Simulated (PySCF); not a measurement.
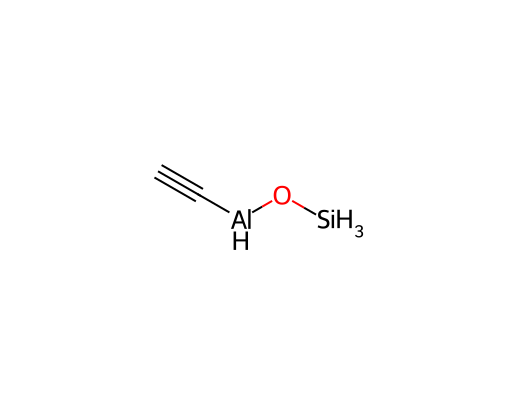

Structural formula above. Computed geometry: GFN2-xTB optimisation. No frequency run is at hand to confirm it as a minimum.

Describe the 3D structure.

It has 10 atoms: 2 carbon, 5 hydrogen, 1 aluminium, 1 oxygen and 1 silicon (C2H5AlOSi). As SMILES it reads `C#[C][AlH][O][SiH3]`. Among its groups: alkyne, Si–H bond, Si–O bond. Coordination: 2 C linear; 1 Al trigonal planar; 1 O linear; 1 Si tetrahedral.

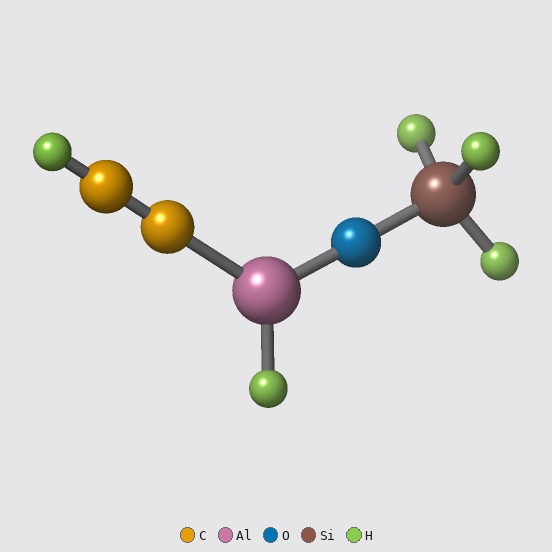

Cost: the TDDFT B3LYP/def2-SVPD run behind this (10 atoms in its input) took 13 s on one thread (processor not recorded).
